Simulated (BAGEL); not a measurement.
**C3H5B (SMILES BC1C=C1) at HF/cc-pVDZ (density fitting with qzvpp-jkfit)**

What is the vertical ionisation energy of C3H5B at HF/cc-pVDZ (density fitting with qzvpp-jkfit)? 

The results are computed with BAGEL 1.2.2.

8 further runs of the same task are left out: 6 that didn't finish, 2 set aside as unsound or not needed.

## (1) The structure to begin with

The species is C3H5B (9 atoms), meant as a singlet with charge 0. SMILES: `BC1C=C1`. The shape is that of a GFN2-xTB optimisation.

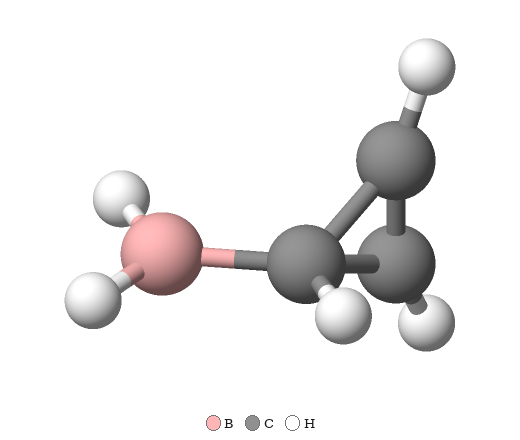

Viewed from a chosen angle; boron pink, carbon grey, hydrogen white.

## (2) A single-point energy at HF/cc-pVDZ (density fitting with qzvpp-jkfit)

calc.json reads:

```json
{ "bagel" : [

{
  "title" : "molecule",
  "basis" : "cc-pvdz.json",
  "df_basis" : "qzvpp-jkfit",
  "angstrom" : true,
  "geometry" : [
    { "atom" : "B", "xyz" : [      -0.530390,       1.176660,      -0.655140 ] },
    { "atom" : "C", "xyz" : [       0.470150,       0.114350,      -0.195300 ] },
    { "atom" : "C", "xyz" : [       0.017640,      -1.327330,       0.094460 ] },
    { "atom" : "C", "xyz" : [       0.272870,      -0.627910,       1.139530 ] },
    { "atom" : "H", "xyz" : [      -0.181530,       2.065830,      -1.331080 ] },
    { "atom" : "H", "xyz" : [      -1.651510,       1.095770,      -0.326530 ] },
    { "atom" : "H", "xyz" : [       1.513280,       0.198290,      -0.507530 ] },
    { "atom" : "H", "xyz" : [      -0.273060,      -2.217230,      -0.403650 ] },
    { "atom" : "H", "xyz" : [       0.362540,      -0.478440,       2.185240 ] }
  ]
},

{ "title" : "hf" },

{ "title" : "print", "file" : "orbitals.molden", "orbitals" : true }

]}
```

The basis set cc-pVDZ is read from a file made from the Basis Set Exchange's data (not shown).

Run with:

```console
$ BAGEL_NUM_THREADS=1 BAGEL calc.json > calc.out
```

Output:

```text
* using 1 threads per process

  ===============================================================
  ===============================================================

  *** Geometry ***

  { "atom" : "B", "xyz" : [     -1.002292,      2.223565,     -1.238035 ] },
  { "atom" : "C", "xyz" : [      0.888455,      0.216090,     -0.369064 ] },
  { "atom" : "C", "xyz" : [      0.033335,     -2.508290,      0.178504 ] },
  { "atom" : "C", "xyz" : [      0.515650,     -1.186578,      2.153400 ] },
  { "atom" : "H", "xyz" : [     -0.343042,      3.903853,     -2.515377 ] },
  { "atom" : "H", "xyz" : [     -3.120902,      2.070705,     -0.617052 ] },
  { "atom" : "H", "xyz" : [      2.859685,      0.374714,     -0.959093 ] },
  { "atom" : "H", "xyz" : [     -0.516009,     -4.189957,     -0.762788 ] },
  { "atom" : "H", "xyz" : [      0.685101,     -0.904121,      4.129505 ] },

  Number of auxiliary basis functions:      390

  Since a DF basis is specified, we compute 2- and 3-index integrals:
    o Being stored without compression. Storage requirement is 0.020 GB

  Number of basis functions:       81
  Number of electrons      :       28

    * METHOD: MOLECULE                             0.14

  *** RHF ***

  === Nuclear Repulsion ===
    94.4734692279

      * DIIS with orbital gradients will be used.

  === RHF iteration (cc-pvdz.json) ===
      0       -140.96803133          0.01441662           0.03
      1       -141.06897114          0.00601424           0.03
      2       -141.08219073          0.00168573           0.03
      3       -141.08368171          0.00024967           0.03
      4       -141.08372335          0.00008990           0.03
      5       -141.08373055          0.00003236           0.03
      6       -141.08373141          0.00000936           0.03
      7       -141.08373148          0.00000235           0.03
      8       -141.08373148          0.00000062           0.03
      9       -141.08373148          0.00000029           0.03
     10       -141.08373148          0.00000012           0.03
     11       -141.08373148          0.00000003           0.03
     12       -141.08373148          0.00000001           0.03
     13       -141.08373148          0.00000000           0.03
    * SCF iteration converged.

    * Permanent dipole moment:
           (   -0.107868,     0.430331,    -0.262639) a.u.

    * METHOD: HF                                   0.54

    * METHOD: PRINT                                0.01

  ===============================================================
```

It took 0.82 s on 1 thread of Arm Neoverse V2, shared host; peak memory 0.091 GiB.

## (3) The doublet cation, same level

hf.json reads:

```json
{ "bagel": [

{
  "title": "molecule",
  "basis": "cc-pvdz.json",
  "df_basis": "qzvpp-jkfit",
  "angstrom": true,
  "geometry": [
    { "atom": "B", "xyz": [      -0.530390,       1.176660,      -0.655140 ] },
    { "atom": "C", "xyz": [       0.470150,       0.114350,      -0.195300 ] },
    { "atom": "C", "xyz": [       0.017640,      -1.327330,       0.094460 ] },
    { "atom": "C", "xyz": [       0.272870,      -0.627910,       1.139530 ] },
    { "atom": "H", "xyz": [      -0.181530,       2.065830,      -1.331080 ] },
    { "atom": "H", "xyz": [      -1.651510,       1.095770,      -0.326530 ] },
    { "atom": "H", "xyz": [       1.513280,       0.198290,      -0.507530 ] },
    { "atom": "H", "xyz": [      -0.273060,      -2.217230,      -0.403650 ] },
    { "atom": "H", "xyz": [       0.362540,      -0.478440,       2.185240 ] }
  ]
},

{ "title": "uhf", "charge": 1, "nopen": 1 },

{ "title": "print", "file": "orbitals.molden", "orbitals": true }

]}
```

The basis set cc-pVDZ is read from a file made from the Basis Set Exchange's data (not shown).

Run with:

```console
$ BAGEL_NUM_THREADS=1 BAGEL hf.json > hf.out
```

Output:

```text
* using 1 threads per process

  ===============================================================
  ===============================================================

  *** Geometry ***

  { "atom" : "B", "xyz" : [     -1.002292,      2.223565,     -1.238035 ] },
  { "atom" : "C", "xyz" : [      0.888455,      0.216090,     -0.369064 ] },
  { "atom" : "C", "xyz" : [      0.033335,     -2.508290,      0.178504 ] },
  { "atom" : "C", "xyz" : [      0.515650,     -1.186578,      2.153400 ] },
  { "atom" : "H", "xyz" : [     -0.343042,      3.903853,     -2.515377 ] },
  { "atom" : "H", "xyz" : [     -3.120902,      2.070705,     -0.617052 ] },
  { "atom" : "H", "xyz" : [      2.859685,      0.374714,     -0.959093 ] },
  { "atom" : "H", "xyz" : [     -0.516009,     -4.189957,     -0.762788 ] },
  { "atom" : "H", "xyz" : [      0.685101,     -0.904121,      4.129505 ] },

  Number of auxiliary basis functions:      390

  Since a DF basis is specified, we compute 2- and 3-index integrals:
    o Being stored without compression. Storage requirement is 0.020 GB

  Number of basis functions:       81
  Number of electrons      :       28

    * METHOD: MOLECULE                             0.14

  *** Open-shell HF ***

  === Nuclear Repulsion ===
    94.4734692279

      * DIIS with orbital gradients will be used.

  === UHF iteration (cc-pvdz.json) ===
      0       -140.66549913          0.02326558           0.06
      1       -140.75459384          0.00814961           0.06
      2       -140.76534521          0.00486956           0.06
      3       -140.76868804          0.00181878           0.06
      4       -140.77074916          0.00107696           0.06
      5       -140.77199764          0.00046984           0.06
      6       -140.77224207          0.00013293           0.06
      7       -140.77225616          0.00007217           0.06
      8       -140.77226280          0.00004120           0.06
      9       -140.77226574          0.00002550           0.06
     10       -140.77226720          0.00001154           0.06
     11       -140.77226746          0.00000497           0.06
     12       -140.77226751          0.00000203           0.06
     13       -140.77226752          0.00000078           0.06
     14       -140.77226753          0.00000044           0.06
     15       -140.77226753          0.00000026           0.06
     16       -140.77226753          0.00000021           0.06
     17       -140.77226753          0.00000015           0.06
     18       -140.77226753          0.00000010           0.06
     19       -140.77226753          0.00000006           0.06
     20       -140.77226753          0.00000003           0.06
     21       -140.77226753          0.00000002           0.06
     22       -140.77226753          0.00000001           0.06
     23       -140.77226753          0.00000001           0.06
    * SCF iteration converged.

    * S^2 (UHF) is 0.7584

    * Permanent dipole moment:
           (   -0.273790,     0.957407,    -0.574067) a.u.

    * METHOD: UHF                                  1.59

    * METHOD: PRINT                                0.01

  ===============================================================
```

Wall time 1.9 s (1 thread of Arm Neoverse V2, shared host); peak memory 0.091 GiB.

## (4) Summary of results

At HF/cc-pVDZ (density fitting with qzvpp-jkfit):

| quantity | value |
| --- | --- |
| singlet C3H5B: total energy | -141.08373 Eh |
| singlet C3H5B: dipole moment | 1.31 D |
| singlet C3H5B: HOMO energy | -9.73 eV |
| singlet C3H5B: LUMO energy | 2.50 eV |
| singlet C3H5B: HOMO–LUMO gap | 12.23 eV |
| doublet cation: total energy | -140.77227 Eh |
| doublet cation: ⟨S²⟩ | 0.758 |
| vertical ionisation energy (to the doublet cation) | 8.475 eV |

In words: The vertical ionisation energy comes to 8.48 eV (195 kcal/mol). −ε(HOMO) before ionisation, 9.73 eV, is 1.25 eV above this ionisation energy.
